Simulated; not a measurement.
# A two-dimensional sheet of BiBF₂ of the chair type: a line through a two-coordinate scan

Aim: follow the energy of a two-dimensional sheet of BiBF₂ of the chair type (4 atoms in the cell) along one coordinate, lattice constant a of the sheet (both vectors scaled alike), with the other held at thickness: height of F3 above F4, all heights scaled alike = 4.484 Å.

Program: an electronic-structure code. Level of theory: DFT PBE+D3(BJ), scalar-relativistic, plane waves, PAW. These are calculated values, not measurements.

## (1) The system as given

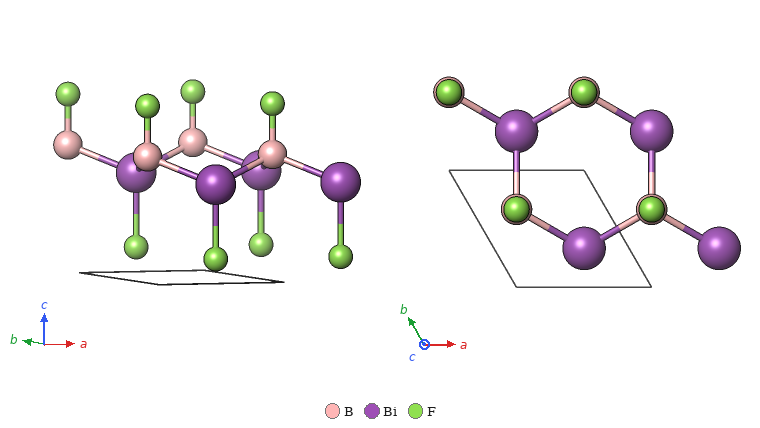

Start, viewed from the side (left, normal up) and from above (right); boron pink, bismuth purple, fluorine green; 2×2 surface cells, with atoms on the cell's edges repeated; the outline under the slab is one cell, and the vacuum is left out.

As a file:

```xyz
4
Lattice="3.7580 0.0000 0.0000 -1.8790 3.2545 0.0000 0.0000 0.0000 32.0000" Properties=species:S:1:pos:R:3 pbc="T T T"
B     0.0000    2.1697   16.4018
Bi    1.8790    1.0848   15.6653
F     0.0000    2.1697   17.9218
F     1.8790    1.0848   13.4378
```

This is the geometry of the first run shown, built on a cell relaxed beforehand with the same method.

## (2) What is varied

Atoms count from 1 in the order of the input.

The lattice constant and the thickness of a sheet are varied, nothing relaxed.

First coordinate, lattice constant a of the sheet (both vectors scaled alike): 7 values from 3.758 to 4.411 Å. Second coordinate, thickness: height of F3 above F4, all heights scaled alike: 7 values from 3.639 to 4.484 Å.

Nothing else is relaxed. Points are written as (first, second).

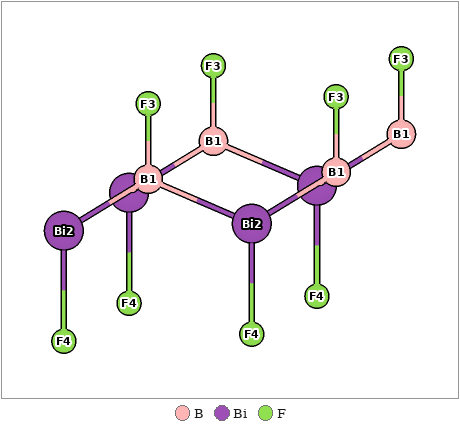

The geometry at (3.758 Å, 4.484 Å).

## (3) Grid point (3.758 Å, 4.484 Å)

Along c the cell is not periodic, so the sheet has no images above or below.

The input, input.yaml:

```yaml
crystal:
  lattice:
    - [3.758, 0.0, 0.0]
    - [-1.879, 3.2545234674, 0.0]
    - [0.0, 0.0, 32.0]
  atoms:
    - { symbol: B, position: [0.3333333333, 0.6666666667, 0.5125551076] }
    - { symbol: Bi, position: [0.6666666667, 0.3333333333, 0.4895406206] }
    - { symbol: F, position: [0.3333333333, 0.6666666667, 0.560056906] }
    - { symbol: F, position: [0.6666666667, 0.3333333333, 0.419931906] }
  periodic: [true, true, false]
basis:
  ecutwfc: 420
kpoints:
  mp_grid: { grid: [12, 12, 1] }
hamiltonian:
  xc: pbe
  dispersion: d3bj
scf:
  occupations: { method: gaussian, width: 0.01 }
output:
  forces: true
  stress: true
  eigenvalues: true
```

The run is started by

```bash
dft run input.yaml --threads 1 --pin off --max-ram 3072MiB --backend cpu --events-out ev --progress --plain --runs-dir out
```

Output, shortened:

```text
Warning: RAYON_NUM_THREADS=1 ignored (pool sized by the plan → 1); use --threads N
[...]
Pseudopotentials: kind: paw
Pseudopotential: B, paw, valence charge 3, recommended cutoff 420 eV (normal), B.paw
Pseudopotential: Bi, paw, valence charge 15, recommended cutoff 420 eV (normal), Bi.paw
Pseudopotential: F, paw, valence charge 7, recommended cutoff 420 eV (normal), F.paw
Functional definition: PBE
[...]
Crystal: 4 atoms, lattice volume = 391.376 Å³
Basis set: ecut = 420 eV, 7679 PW (Γ), exchange–correlation on 54×54×432 points (8 copies of the dense FFT grid, shifted against one another)
Bands: 20, of which v1, the nominal top of the filled ones, is band 16 counted from 1 (15 counted from 0)
Symmetry: 6 space group operations
Space group: P3m1 (ITA 156), of the structure as read, at distance tolerance 7.3e-5 Å
k-points: 19 of 144 (time reversal used)
[...]
SCF iter   1: F=—  HF=-14167.431436 eV  |F-HF|=—  |Δ(HF+E_count)|=         —  Δρ=5.62e-3  dr2=4.03e-1  ethr=1.77e-3  ⟨swp⟩=14.8  Hψ=3489  notcnv=0
[...]
SCF iter   9: F=-14167.376671 eV  HF=-14167.376670 eV  |F-HF|=1.92e-7  |Δ(HF+E_count)|=   4.45e-7  Δρ=4.32e-6  dr2=5.33e-8  ethr=3.13e-10  ⟨swp⟩=9.9  Hψ=2930  notcnv=0
[...]
SCF converged after 9 iterations
Free energy (F): -14167.376671 eV
[...]
E sigma→0 (E₀):  -14167.376671 eV
Fermi energy:    -7.174465 eV
[...]
--- Forces (eV/Å), atoms counted from 1 ---
  atom   1  B      0.00000000    -0.00000000     2.51183350
  atom   2  Bi    -0.00000000     0.00000000    -2.23571788
  atom   3  F     -0.00000000    -0.00000000    -3.00652472
  atom   4  F      0.00000000     0.00000000     2.73043690
[...]
--- 2D stress c σ (N/m, compression-positive) ---
        5.477718       0.000000       0.000000
        0.000000       5.477718       0.000000
        0.000000       0.000000       0.000000
  P = ½ c Tr σ = 5.4777 N/m
--- Band table (eV; the first three rows and the last of 19) ---
  k-point 0: bands = ["-31.6151", "-30.6760", "-30.4329", "-30.4329", "-30.3570", "-30.3570", "-28.5955", "-20.4377", "-14.6689", "-12.3820", "-12.3820", "-11.3594", "-9.6621", "-9.6621", "-7.2323", "-7.2323", "-7.1172", "-5.7292", "-2.6311", "-2.6311"]
[...]
```

Run time: 18 s. Hardware: 1 thread of Arm Neoverse V1, shared host; peak memory 0.53 GiB.

From the log: gap on the mesh 0.12 eV (a mesh can miss band crossings, so it may be none).

## (4) The run at (3.975 Å, 4.484 Å)

input.yaml, as its differences from that of step 3:

```diff
@@ -2,4 +2,4 @@
   lattice:
-    - [3.758, 0.0, 0.0]
-    - [-1.879, 3.2545234674, 0.0]
+    - [3.975, 0.0, 0.0]
+    - [-1.9875, 3.44245098, 0.0]
     - [0.0, 0.0, 32.0]
```

The run is started by

```bash
dft run input.yaml --threads 1 --pin off --max-ram 3072MiB --backend cpu --events-out ev --progress --plain --runs-dir out
```

Output, shortened:

```text
Warning: RAYON_NUM_THREADS=1 ignored (pool sized by the plan → 1); use --threads N
[...]
[... 5 set-up lines as earlier in the session ...]
[...]
Crystal: 4 atoms, lattice volume = 437.880 Å³
Basis set: ecut = 420 eV, 8615 PW (Γ), exchange–correlation on 54×54×432 points (8 copies of the dense FFT grid, shifted against one another)
Bands: 20, of which v1, the nominal top of the filled ones, is band 16 counted from 1 (15 counted from 0)
[... 1 set-up line as earlier in the session ...]
Space group: P3m1 (ITA 156), of the structure as read, at distance tolerance 7.6e-5 Å
k-points: 19 of 144 (time reversal used)
[...]
SCF iter   1: F=—  HF=-14167.666674 eV  |F-HF|=—  |Δ(HF+E_count)|=         —  Δρ=4.08e-3  dr2=1.99e-1  ethr=1.77e-3  ⟨swp⟩=13.6  Hψ=3199  notcnv=0
[...]
SCF iter   9: F=-14167.639685 eV  HF=-14167.639685 eV  |F-HF|=1.57e-8  |Δ(HF+E_count)|=   2.89e-7  Δρ=2.06e-6  dr2=1.09e-8  ethr=3.13e-10  ⟨swp⟩=12.6  Hψ=2365  notcnv=0
[...]
SCF converged after 9 iterations
Free energy (F): -14167.639685 eV
[...]
E sigma→0 (E₀):  -14167.639685 eV
Fermi energy:    -7.041722 eV
[...]
--- Forces (eV/Å), atoms counted from 1 ---
  atom   1  B      0.00000000    -0.00000000     2.41470813
  atom   2  Bi    -0.00000000     0.00000000    -1.87139403
  atom   3  F     -0.00000000    -0.00000000    -3.23982991
  atom   4  F      0.00000000     0.00000000     2.69654970
[...]
--- 2D stress c σ (N/m, compression-positive) ---
        0.841990      -0.000000       0.000000
       -0.000000       0.841990       0.000000
        0.000000       0.000000       0.000000
  P = ½ c Tr σ = 0.8420 N/m
--- Band table (eV; the first three rows and the last of 19) ---
[... band rows left out ...]
[...]
```

Wall time 18 s (1 thread of Arm Neoverse V1, shared host); peak memory 0.54 GiB.

From the log: gap on the mesh 0.46 eV (a mesh can miss band crossings, so it may be none).

## (5) Point (4.084 Å, 4.484 Å)

input.yaml, as its differences from that of step 4:

```diff
@@ -2,4 +2,4 @@
   lattice:
-    - [3.975, 0.0, 0.0]
-    - [-1.9875, 3.44245098, 0.0]
+    - [4.084, 0.0, 0.0]
+    - [-2.042, 3.5368477491, 0.0]
     - [0.0, 0.0, 32.0]
```

The run is started by

```bash
dft run input.yaml --threads 1 --pin off --max-ram 3072MiB --backend cpu --events-out ev --progress --plain --runs-dir out
```

Output, shortened:

```text
Warning: RAYON_NUM_THREADS=1 ignored (pool sized by the plan → 1); use --threads N
[...]
[... 5 set-up lines as earlier in the session ...]
[...]
Crystal: 4 atoms, lattice volume = 462.224 Å³
Basis set: ecut = 420 eV, 8987 PW (Γ), exchange–correlation on 60×60×432 points (8 copies of the dense FFT grid, shifted against one another)
Bands: 20, of which v1, the nominal top of the filled ones, is band 16 counted from 1 (15 counted from 0)
[... 1 set-up line as earlier in the session ...]
Space group: P3m1 (ITA 156), of the structure as read, at distance tolerance 7.7e-5 Å
k-points: 19 of 144 (time reversal used)
[...]
SCF iter   1: F=—  HF=-14167.675598 eV  |F-HF|=—  |Δ(HF+E_count)|=         —  Δρ=4.88e-3  dr2=2.36e-1  ethr=1.77e-3  ⟨swp⟩=13.2  Hψ=3175  notcnv=0
[...]
SCF iter   9: F=-14167.643944 eV  HF=-14167.643944 eV  |F-HF|=1.49e-7  |Δ(HF+E_count)|=   9.87e-7  Δρ=2.27e-6  dr2=1.38e-8  ethr=3.13e-10  ⟨swp⟩=9.1  Hψ=2764  notcnv=0
[...]
SCF converged after 9 iterations
Free energy (F): -14167.643944 eV
[...]
E sigma→0 (E₀):  -14167.643944 eV
Fermi energy:    -7.167729 eV
[...]
--- Forces (eV/Å), atoms counted from 1 ---
  atom   1  B      0.00000000     0.00000000     2.45265744
  atom   2  Bi    -0.00000000    -0.00000000    -1.78372403
  atom   3  F     -0.00000000     0.00000000    -3.35106144
  atom   4  F      0.00000000    -0.00000000     2.68215364
[...]
--- 2D stress c σ (N/m, compression-positive) ---
       -0.582715       0.000000       0.000000
        0.000000      -0.582715       0.000000
        0.000000       0.000000       0.000000
  P = ½ c Tr σ = -0.5827 N/m
--- Band table (eV; the first three rows and the last of 19) ---
[... band rows left out ...]
[...]
```

It took 20 s on 1 thread of Arm Neoverse V1, shared host; peak memory 0.58 GiB.

Read from this run: gap on the mesh 0.17 eV (a mesh can miss band crossings, so it may be none).

## (6) Variant: occupations.method methfessel_paxton, occupations.width 0.001

input.yaml, as its differences from that of step 5:

```diff
@@ -19,6 +19,6 @@
 scf:
-  occupations: { method: gaussian, width: 0.01 }
+  occupations: { method: methfessel_paxton, width: 0.001 }
 output:
   forces: true
+  eigenvalues: true
   stress: true
-  eigenvalues: true
```

The run is started by

```bash
dft run input.yaml --threads 1 --pin off --max-ram 3072MiB --backend cpu --events-out ev --progress --plain --runs-dir out
```

Output, shortened:

```text
Warning: RAYON_NUM_THREADS=1 ignored (pool sized by the plan → 1); use --threads N
[...]
[... 5 set-up lines as earlier in the session ...]
[...]
Crystal: 4 atoms, lattice volume = 462.224 Å³
Basis set: ecut = 420 eV, 8987 PW (Γ), exchange–correlation on 60×60×432 points (8 copies of the dense FFT grid, shifted against one another)
Bands: 20, of which v1, the nominal top of the filled ones, is band 16 counted from 1 (15 counted from 0)
[... 2 set-up lines as earlier in the session ...]
k-points: 19 of 144 (time reversal used)
[...]
Free energy (F): -14167.643944 eV
[...]
E sigma→0 (E₀):  -14167.643944 eV
Fermi energy:    -7.168006 eV
Step filling:    the computed levels leave a gap of 0.1707 eV = 170.7 smearing widths at the electron count; against every level under it full and every level over it empty, smearing changes F+E_penalty+E_count by +0.00e0 meV and its σ→0 estimate by +0.00e0 meV
[...]
--- Forces (eV/Å), atoms counted from 1 ---
  atom   1  B      0.00000000     0.00000000     2.45265878
  atom   2  Bi    -0.00000000    -0.00000000    -1.78380218
  atom   3  F     -0.00000000     0.00000000    -3.35106720
  atom   4  F      0.00000000    -0.00000000     2.68221093
[...]
--- 2D stress c σ (N/m, compression-positive) ---
       -0.582686       0.000000       0.000000
        0.000000      -0.582686       0.000000
        0.000000       0.000000       0.000000
  P = ½ c Tr σ = -0.5827 N/m
--- Band table (eV; the first three rows and the last of 19) ---
[... band rows left out ...]
[...]
```

It took 23 s on 1 thread of Arm Neoverse V1, shared host; peak memory 0.57 GiB.

| run | ending | energy change | gap (eV) | force (eV/Å) | cycles | time |
| --- | --- | --- | --- | --- | --- | --- |
| step 5 | converged | 0 | 0.17 | 3.35 | 9 | 20 s |
| variant | converged | 0.0 meV/atom (σ→0) | 0.17 | 3.35 | 10 | 23 s |

The changed input (smearing) leaves the energy the same to the digits printed. Cost: 10 SCF cycles against 9.

## (7) Grid point (4.302 Å, 4.484 Å)

input.yaml, as its differences from that of step 5:

```diff
@@ -2,4 +2,4 @@
   lattice:
-    - [4.084, 0.0, 0.0]
-    - [-2.042, 3.5368477491, 0.0]
+    - [4.302, 0.0, 0.0]
+    - [-2.151, 3.7256412871, 0.0]
     - [0.0, 0.0, 32.0]
```

The run is started by

```bash
dft run input.yaml --threads 1 --pin off --max-ram 3072MiB --backend cpu --events-out ev --progress --plain --runs-dir out
```

Output, shortened:

```text
Warning: RAYON_NUM_THREADS=1 ignored (pool sized by the plan → 1); use --threads N
[...]
[... 5 set-up lines as earlier in the session ...]
[...]
Crystal: 4 atoms, lattice volume = 512.887 Å³
Basis set: ecut = 420 eV, 9977 PW (Γ), exchange–correlation on 60×60×432 points (8 copies of the dense FFT grid, shifted against one another)
Bands: 20, of which v1, the nominal top of the filled ones, is band 16 counted from 1 (15 counted from 0)
[... 1 set-up line as earlier in the session ...]
Space group: P3m1 (ITA 156), of the structure as read, at distance tolerance 8.0e-5 Å
k-points: 19 of 144 (time reversal used)
[...]
SCF iter   1: F=—  HF=-14167.530658 eV  |F-HF|=—  |Δ(HF+E_count)|=         —  Δρ=5.07e-3  dr2=2.69e-1  ethr=1.77e-3  ⟨swp⟩=12.2  Hψ=3025  notcnv=0
[...]
SCF iter   8: F=-14167.493020 eV  HF=-14167.493020 eV  |F-HF|=1.44e-7  |Δ(HF+E_count)|=   4.92e-7  Δρ=1.39e-6  dr2=9.56e-9  ethr=3.13e-10  ⟨swp⟩=10.8  Hψ=2367  notcnv=0
[...]
SCF converged after 8 iterations
Free energy (F): -14167.493020 eV
[...]
E sigma→0 (E₀):  -14167.492981 eV
Entropy (-TS):   -0.000078 eV (-0.020 meV/atom)
Fermi energy:    -7.167379 eV
[...]
--- Forces (eV/Å), atoms counted from 1 ---
  atom   1  B      0.00000000    -0.00000000     2.61698052
  atom   2  Bi    -0.00000000     0.00000000    -1.71059115
  atom   3  F     -0.00000000    -0.00000000    -3.56402346
  atom   4  F      0.00000000     0.00000000     2.65768542
[...]
--- 2D stress c σ (N/m, compression-positive) ---
       -2.310074      -0.000000      -0.000000
       -0.000000      -2.310074       0.000000
        0.000000       0.000000       0.000000
  P = ½ c Tr σ = -2.3101 N/m
--- Band table (eV; the first three rows and the last of 19) ---
[... band rows left out ...]
[...]
```

Run time: 20 s. Hardware: 1 thread of Arm Neoverse V1, shared host; peak memory 0.59 GiB.

Read from this run: work function 5.96 eV (top face), 8.37 eV (bottom face).

## (8) The run at (4.411 Å, 4.484 Å)

input.yaml, as its differences from that of step 7:

```diff
@@ -2,4 +2,4 @@
   lattice:
-    - [4.302, 0.0, 0.0]
-    - [-2.151, 3.7256412871, 0.0]
+    - [4.411, 0.0, 0.0]
+    - [-2.2055, 3.8200380561, 0.0]
     - [0.0, 0.0, 32.0]
```

The run is started by

```bash
dft run input.yaml --threads 1 --pin off --max-ram 3072MiB --backend cpu --events-out ev --progress --plain --runs-dir out
```

Output, shortened:

```text
Warning: RAYON_NUM_THREADS=1 ignored (pool sized by the plan → 1); use --threads N
[...]
[... 5 set-up lines as earlier in the session ...]
[...]
Crystal: 4 atoms, lattice volume = 539.206 Å³
Basis set: ecut = 420 eV, 10661 PW (Γ), exchange–correlation on 60×60×432 points (8 copies of the dense FFT grid, shifted against one another)
Bands: 20, of which v1, the nominal top of the filled ones, is band 16 counted from 1 (15 counted from 0)
[... 1 set-up line as earlier in the session ...]
Space group: P3m1 (ITA 156), of the structure as read, at distance tolerance 8.1e-5 Å
k-points: 19 of 144 (time reversal used)
[...]
SCF iter   1: F=—  HF=-14167.387549 eV  |F-HF|=—  |Δ(HF+E_count)|=         —  Δρ=4.25e-3  dr2=1.95e-1  ethr=1.77e-3  ⟨swp⟩=12.1  Hψ=3001  notcnv=0
[...]
SCF iter   8: F=-14167.360482 eV  HF=-14167.360482 eV  |F-HF|=1.36e-7  |Δ(HF+E_count)|=   3.43e-7  Δρ=9.64e-7  dr2=4.14e-9  ethr=3.13e-10  ⟨swp⟩=10.5  Hψ=2343  notcnv=0
[...]
SCF converged after 8 iterations
Free energy (F): -14167.360482 eV
[...]
E sigma→0 (E₀):  -14167.360443 eV
Entropy (-TS):   -0.000078 eV (-0.020 meV/atom)
Fermi energy:    -7.109518 eV
[...]
--- Forces (eV/Å), atoms counted from 1 ---
  atom   1  B      0.00000000     0.00000000     2.71081709
  atom   2  Bi     0.00000000    -0.00000000    -1.70538536
  atom   3  F     -0.00000000     0.00000000    -3.65607786
  atom   4  F      0.00000000    -0.00000000     2.65065331
[...]
--- 2D stress c σ (N/m, compression-positive) ---
       -2.816906      -0.000000       0.000000
       -0.000000      -2.816906       0.000000
        0.000000       0.000000       0.000000
  P = ½ c Tr σ = -2.8169 N/m
--- Band table (eV; the first three rows and the last of 19) ---
[... band rows left out ...]
[...]
```

It took 22 s on 1 thread of Arm Neoverse V1, shared host; peak memory 0.6 GiB.

Read from this run: work function 5.90 eV (top face), 8.32 eV (bottom face).

## (9) The line in numbers

```
lattice constant a of the sheet (both vectors scaled alike) (Å)  step  energy (meV/atom)  slope (meV/atom per Å)  band gap on the k-mesh (eV)
                                                          3.758     3                 67                    −556                         0.12
                                                          3.867     –                 21                    −292                         0.36
                                                          3.975     4                1.1                     −90                         0.46
                                                          4.084     5                  0                      64                         0.17
                                                          4.193     –                 13                     175                         0.00
                                                          4.302     7                 38                     269                         0.00
                                                          4.411     8                 71                     336                         0.00
```

Energies count from the lowest point of the line. Rows without a step come from runs not printed here or follow by symmetry. Slopes come from the forces (and the stress, where the cell changes), not from differences of energies.

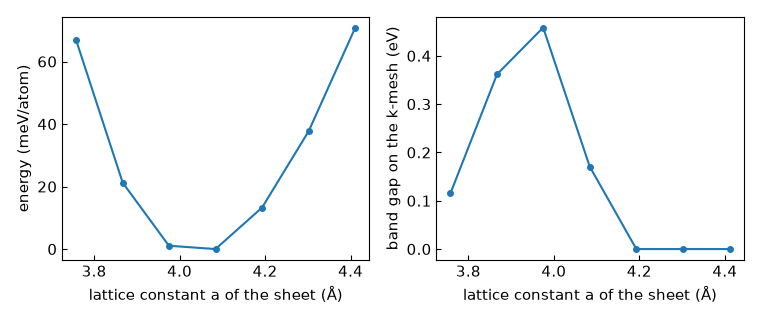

Energy and band gap on the k-mesh along the line.

| run | outcome |
| --- | --- |
| step 6, run with occupations.method methfessel_paxton, occupations.width 0.001 (against step 5) | 0.0 meV/atom |

The lowest point of the line is at 4.084 Å. Energies and slopes round the minimum, fitted together, put the minimum at 4.0350 Å, with a curvature of about 1400 meV/atom per Å². The highest point computed, at 4.411 Å, lies 71 meV/atom above the lowest. The gap on the mesh reads zero on part of the line; semilocal functionals close small gaps early. This is one cut through a surface in two coordinates; the map's lowest point lies off it. The gap on the mesh closes on part of the grid. Spin-orbit coupling is left out, which matters for the bands of Bi.
